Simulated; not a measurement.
## Atomic calculation for Rg⁸⁺

The roentgenium ion Rg⁸⁺ in the configuration [Rn] 5f13 6d4 (5f5/2: 5, 5f7/2: 8, 6d3/2: 4). Computed at this level: Dirac Kohn-Sham, relativistic LDA (MacDonald-Vosko exchange, VWN5 correlation), spin-unpolarised, spherical densities, finite nucleus (the in-house radial solver).

**Input file**
```
Z 111
configuration [Rn] 5f5 5f8 6d4 6d0
relativity Dirac
functional lda_x_rel,vwn5
spin unpolarised
j_filling energy
nucleus finite rms 6.0522 fm
c 137.035999084
```

Energies in input and log are in hartree, lengths in bohr (the nuclear radius in fm).

**The program's output**
```
1s1/2   1   2.0000       -6803.91954091
2s1/2   1   2.0000       -1379.94168483
2p1/2   1   2.0000       -1344.23613528
2p3/2   1   4.0000        -973.29869468
3s1/2   1   2.0000        -372.15651621
3p1/2   1   2.0000        -354.75262406
3p3/2   1   4.0000        -265.12483683
3d3/2   1   4.0000        -237.91988413
3d5/2   1   6.0000        -222.28332808
4s1/2   1   2.0000        -108.70511266
4p1/2   1   2.0000        -100.20146220
4p3/2   1   4.0000         -74.73181683
4d3/2   1   4.0000         -61.49068904
4d5/2   1   6.0000         -57.30118997
4f5/2   1   6.0000         -39.81320617
4f7/2   1   8.0000         -38.57922855
5s1/2   1   2.0000         -31.04292518
5p1/2   1   2.0000         -27.25179342
5p3/2   1   4.0000         -19.95474138
5d3/2   1   4.0000         -14.42048274
5d5/2   1   6.0000         -13.36733659
5f5/2   1   5.0000          -6.81805529
5f7/2   1   8.0000          -6.59482240
6s1/2   1   2.0000          -8.82418052
6p1/2   1   2.0000          -7.44339192
6p3/2   1   4.0000          -5.82963943
6d3/2   1   4.0000          -4.10873123
6d5/2   1   0.0000          -3.93068739
Etot -46013.59684711875
Ekin 64567.704643715755
Encl -126101.85065255879
Eh 16038.491630254044
Exc -517.9424685297619
err 1.2355158247720115e-08
it 15
```

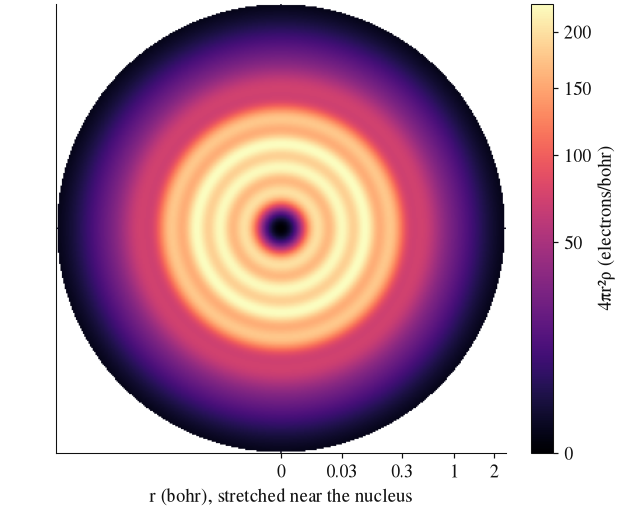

The radial density 4πr²ρ as a disc about the nucleus, with the radius drawn as r to the power 0.3. There are 5 maxima, at r = 0.00579, 0.0313, 0.0908, 0.214 and 0.487 bohr, parted by minima at 0.0137, 0.0553, 0.156 and 0.425 bohr, inside which lie 2.2, 10.6, 30.4 and 63.8 electrons. The outermost maximum rises little above the minimum before it. The configuration has 6 principal shells, so not every shell has a maximum of its own.

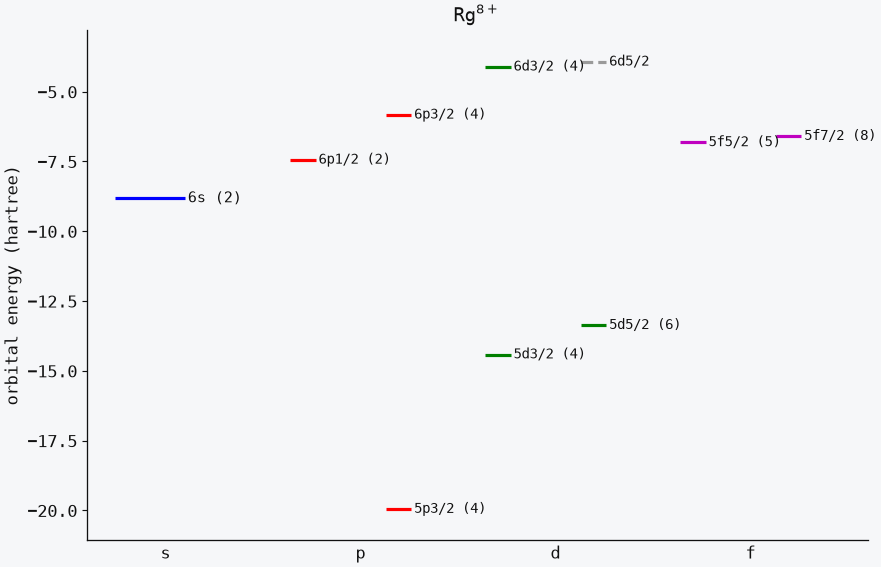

The outer levels are drawn by angular momentum (occupations in brackets, the lower j at the left of each column, empty levels dashed). The highest occupied level is 6d3/2 at −4.11 hartree. The highest 6 occupied levels, from the top down, are 6d3/2 (−4.11 hartree), 6p3/2 (−5.83 hartree), 5f7/2 (−6.59 hartree), 5f5/2 (−6.82 hartree), 6p1/2 (−7.44 hartree), 6s (−8.82 hartree). The lowest empty level drawn is 6d5/2 at −3.93 hartree. Spin-orbit splittings: 6d 0.178 hartree, 5f 0.223 hartree, 6p 1.61 hartree, 5d 1.05 hartree. The open 5f shell lies under a filled one.

**Summary**

```tsv
quantity	value
outcome	converged
total energy	−46013.5968 hartree
kinetic energy	64567.7046 hartree
electron–nucleus energy	−126101.8507 hartree
Hartree energy	16038.4916 hartree
exchange–correlation energy	−517.942469 hartree
radius at density 0.001 e/bohr³	2.81 bohr
SCF iterations	15
hardware	1 CPU thread, shared host
```

Time and hardware: the run behind this took 0.18 s of wall time on one thread (processor not recorded).
